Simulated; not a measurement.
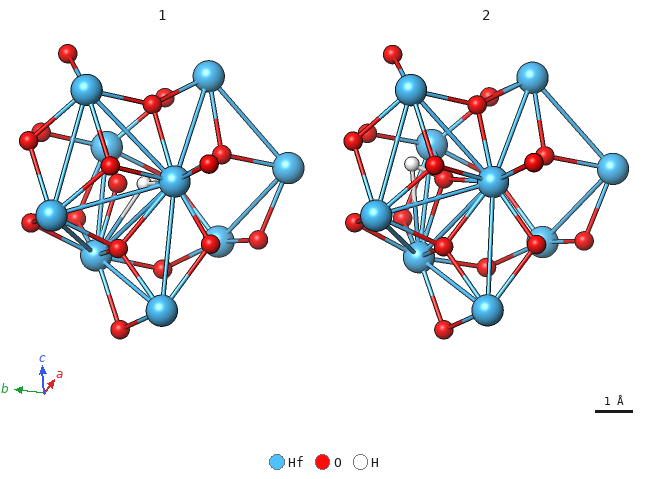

Two geometries of a defect cell of composition Hf₃₂O₆₄H (cell charge +1), drawn at one scale. One is the start of a relaxation, the other its converged end. The picture is a ball-and-stick view of the atoms within 4.2 Å of the atom that moves most (axes of the cell of the calculation (origin shifted)), seen from a free direction.

Computed with DFT, PBEsol, PAW, plane waves. Settings: plane-wave cutoff 420 eV; k-point mesh 1 × 1 × 1; mesh shifted by (0.25, 0.25, 0.25); no spin polarisation; atoms relaxed in a fixed cell; force threshold 0.03 eV/Å; at most 80 steps.

Question: Which one is relaxed?

Answer: Structure 2 is the relaxed one. The largest move is that of the H atom, 1.70 Å roughly along +b. By element the largest moves are H 1.70 Å, O 0.46 Å, Hf 0.26 Å. The lattice vectors keep their values. Near-neighbour distances that change, for instance: H–Hf 1.432 → 2.696 Å, Hf–O 2.843 → 2.189 Å, Hf–O 1.685 → 2.178 Å, H–O 1.414 → 0.997 Å. New bonds form, among them: Hf–O (2.84 → 2.19 Å), H–O (1.41 → 1.00 Å). Bonds break, among them: H–Hf (1.43 → 2.70 Å). Among the angles between lasting bonds that change: Hf–O–Hf 123.8° → 102.4°, Hf–O–Hf 103.6° → 107.3°, Hf–O–Hf 141.9° → 145.0°. After 14 geometry steps the energy has fallen by 9.468 eV per cell of the calculation. The largest force component goes from 13 to 0.019 eV/Å. The run took 19 s on 1 × NVIDIA GB200 with 8 threads of Arm Neoverse-V2, peak memory 2 GiB.

Limits of the set-up: the cell is charged, on a uniform background, and energies carry no finite-size correction.
